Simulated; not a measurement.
# Gap against strain: (9,0) SiC nanotube

Set-up. Plane waves with PAW datasets, PBE, Fermi-Dirac smearing of 0.05 eV, no spin-orbit coupling. The period is scaled from its relaxed value of 5.349 Å and the atoms relax, within the symmetry of the start, at each strain ε (in %); gaps, in eV, are read on a band path.

| period (Å) | energy (eV a cell) | place of the conduction minimum (Γ = 0, Z = 1) | ε | gap |
| --- | --- | --- | --- | --- |
| 5.135 | +1.164 | 0.00 | −4 | 1.606 |
| 5.349 | 0.000 | 0.00 | 0 | 1.531 |
| 5.456 | +0.287 | 0.00 | 2 | 1.464 |
| 5.563 | +1.130 | 0.00 | 4 | 1.396 |
| 5.670 | +2.498 | 0.00 | 6 | 1.325 |

One run is withheld: period (Å) = 5.242, with ε = −2. Fit a straight line gap = a + b × ε to the 5 rows shown and predict it.

**Fit.** The means are 1.6 for ε and 1.465 for gap. The sum of products of deviations is −1.677 and the sum of squares in ε is 59.2, so b = −1.677 / 59.2 = −0.02832 and a = 1.465 − (−0.02832) × 1.6 = 1.51. The residuals' standard deviation, with 3 degrees of freedom, is σ = 0.019.

**Prediction.** gap = 1.51 + (−0.02832) × −2 = 1.567. The run gave 1.579, so the prediction less the run is −0.013. The standard error of a prediction there, σ√(1 + 1/5 + (−2 − 1.6)²/59.2), is 0.023, and the miss is 0.56 times that, for a point between the fitted rows. With so few rows σ is itself uncertain.

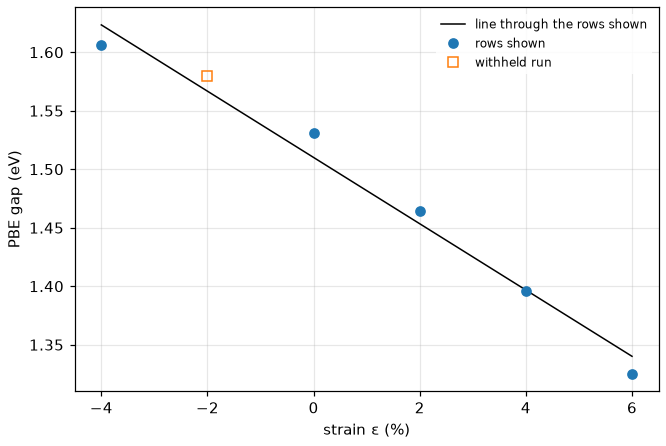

The fitted line, the rows shown and the withheld run.

The gap narrows at every step from compression to tension.

**Limits.** Kohn-Sham gaps of a wire among periodic images, which in a check on one flat ribbon (7 Å apart) lowered the gap by 0.2 eV and flattened the slope; the slope b × 100 is a mean deformation potential of the gap, in eV per unit strain. Between neighbouring runs it lies between −3.5 and −1.3 eV, so a bend, a kink or scatter between runs makes one line a rough account. The unstrained row comes from a denser mesh than the others, which shifts its energy a little. Series of this kind are told only where this holds: a gap at every strain (compound wires with polar facets were set aside first). 88 of 101 did.

Wall times in the study that this comes from, which may hold more runs than are used here (PBE, SiC, 36 atoms, cutoff 420 eV), all on 4 threads of Arm Neoverse V1, shared host:

| run | k-mesh | runs | wall time |
| --- | --- | --- | --- |
| cell relaxation | 1×1×15 | 1 | 2.5 min |
| SCF, bands and DOS | 1×1×15 | 1 | 7.9 min |
| relaxation of atoms and bands | 1×1×12 | 2 | 8.4 to 8.7 min each |
| relaxation of atoms and bands | 1×1×11 | 3 | 8.6 to 8.7 min each |
